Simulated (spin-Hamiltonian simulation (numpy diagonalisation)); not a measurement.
# Angular dependence of the EPR lines of VO²⁺

Each point is a computed resonance of the vanadyl ion VO²⁺ at 94 GHz for one direction of the field in the zx plane; larger points absorb more strongly. Spin S = 1/2; g = 1.9838, 1.9957 and 1.9512 along x, y and z; A(⁵¹V) = −205, −188 and −545 MHz along x, y and z.

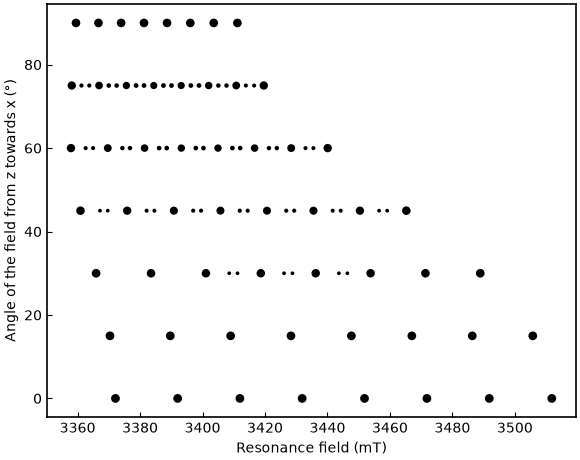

The ⁵¹V nucleus, with spin 7/2, splits the resonance into eight; weaker points in between are transitions in which the nuclear spin turns as well. With the field along z the lines run from 3372.1 to 3511.8 mT, so |A| = g μ_B ΔB/h = 545 MHz for a mean step of 19.96 mT. With the field along x the lines run from 3359.5 to 3411.2 mT, so |A| = g μ_B ΔB/h = 205 MHz for a mean step of 7.38 mT.
